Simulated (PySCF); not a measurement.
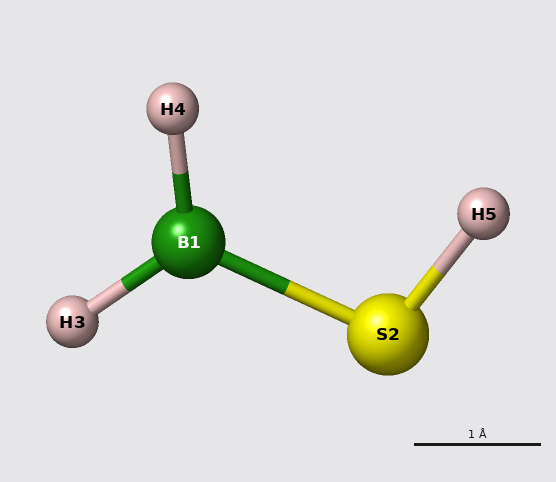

Orthographic view with a scale bar. The geometry was computed by an optimisation with PBE0-D4/def2-TZVP. No frequency run is at hand to confirm it as a minimum.

Give an XYZ file in the frame of the picture: x to the right, y up, z towards the viewer, origin at the mean of the atomic positions.

```xyz
5
BH3S
B   -0.58   0.02  -0.05
S    1.01  -0.72  -0.27
H   -1.50  -0.62  -0.45
H   -0.70   1.08   0.47
H    1.77   0.24   0.29
```

The PBE0-D4/def2-TZVP relaxation behind this (5 atoms in its input) took 17 s (wall time) on 4 threads of Arm Neoverse V1. The host was shared with other jobs, which can slow a run.
